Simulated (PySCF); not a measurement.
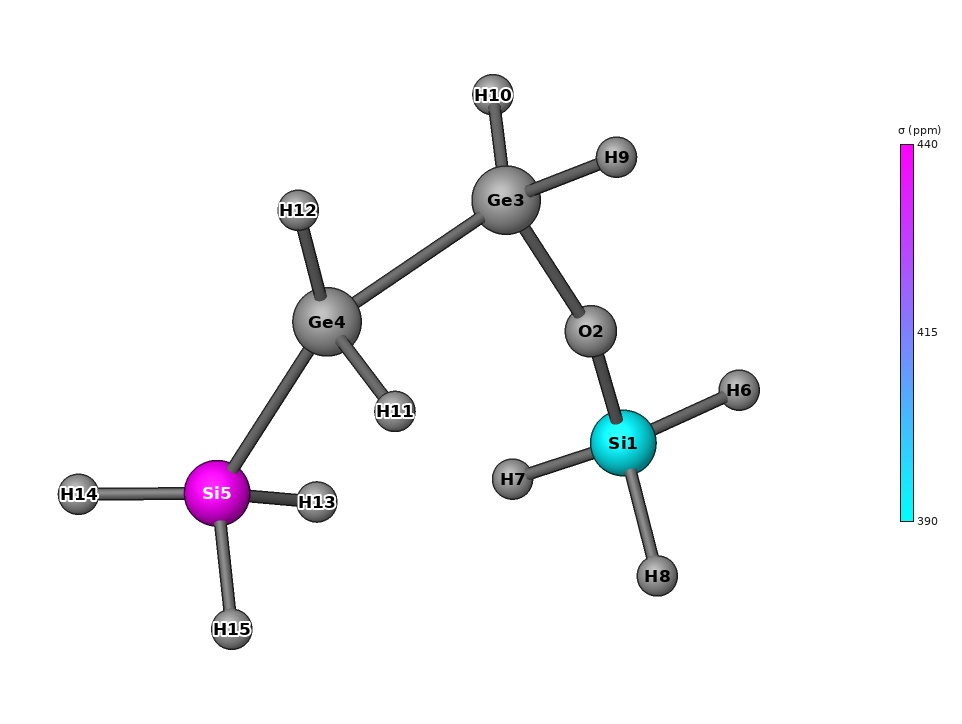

Atoms are coloured by their isotropic NMR shieldings (Si only, the others grey). Geometry: a frame of a GFN2-xTB molecular-dynamics simulation, not a minimum. Method: GIAO PBE0/pcSseg-1 NMR shielding, non-relativistic, gas phase (PySCF 2.14.0).

List the isotropic NMR shieldings of the Si atoms.

```json
{"atom": "Si1", "σ (ppm)": "391.9"}
{"atom": "Si5", "σ (ppm)": "439.6"}
```

Time and hardware: the PBE0/pcSseg-1 NMR shielding run behind this (15 atoms in its input) needed 94 s of wall time on one thread (processor not recorded).
